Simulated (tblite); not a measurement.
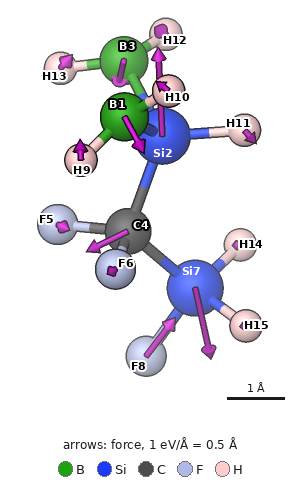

Starting geometry of CH$_{7}$B$_{2}$F$_{3}$Si$_{2}$ with the computed forces as purple arrows. The picture is a ball-and-stick view, seen from a free direction.

Theory: GFN2-xTB geometry optimisation, gas phase in tblite. 

Q: Is this structure relaxed? If not, where do the atoms go?

A: It isn't relaxed: the largest force vector, on Si2, is 3.39 eV/Å. The final displacements have little in common with the starting forces (cosine between the two patterns 0.16). After 128 geometry steps the energy has fallen by 23.5 kcal/mol. H14 moves most after the best rigid fit: 1.27 Å. Largest moves by element: H 1.27 Å, F 0.68 Å, B 0.38 Å, C 0.34 Å, Si 0.31 Å. Among the contacts that change: Si2–C4 1.852 → 1.978 Å, C4–Si7 1.839 → 1.928 Å, Si7–F8 1.691 → 1.603 Å, B3–H12 1.197 → 1.169 Å. Among the angles between lasting bonds that change: C4–Si2–H11 113.2° → 98.7°, H14–Si7–H15 108.2° → 118.4°, Si2–B1–H10 115.3° → 122.0°. Among other motions, groups turn about Si2–C4 by about 30°. The run took 1 s on 1 thread of Arm Neoverse V1 (shared host).
